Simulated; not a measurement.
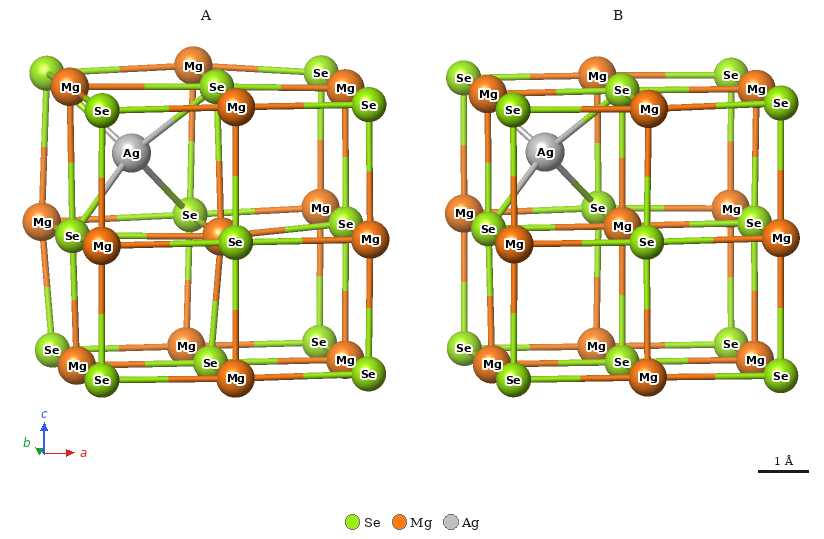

Two geometries of a defect cell of composition Se32Mg32Ag, drawn at one scale. One is the start of a relaxation, the other its converged end. Style: ball-and-stick. Shown: the atoms within 5.0 Å of the atom that moves most (axes of the cell of the calculation (origin shifted)), slightly off an axis.

Theory: DFT, PBEsol, PAW, plane waves. Set-up: plane-wave cutoff 420 eV; k-point mesh 1 × 1 × 1; mesh shifted by (0.25, 0.25, 0.25); collinear spin; atoms relaxed in a fixed cell; force threshold 0.03 eV/Å; at most 80 steps.

Which geometry has the lower energy?

Structure A is the relaxed one. The energy falls by 2.838 eV per cell of the calculation in 4 geometry steps. Largest force component: 2.2 eV/Å at the start, 0.026 eV/Å at the end. The largest moves, 0.34 Å, are those of Mg atoms. Largest moves by element: Mg 0.34 Å, Se 0.22 Å, Ag 0.05 Å. The cell doesn't change. Some distances before and after: Ag–Mg 2.308 → 2.688 Å, Ag–Mg 2.330 → 2.671 Å, Mg–Se 2.685 → 3.005 Å, Mg–Se 2.703 → 3.021 Å. Among the angles between lasting bonds that change: Se–Mg–Se 89.5° → 97.9°, Se–Mg–Se 179.6° → 172.2°, Se–Mg–Se 178.8° → 171.9°. Cost: 13 s on 1 × NVIDIA GB300 Max-Q with 8 threads of Arm Neoverse-V2, peak memory 2.4 GiB.
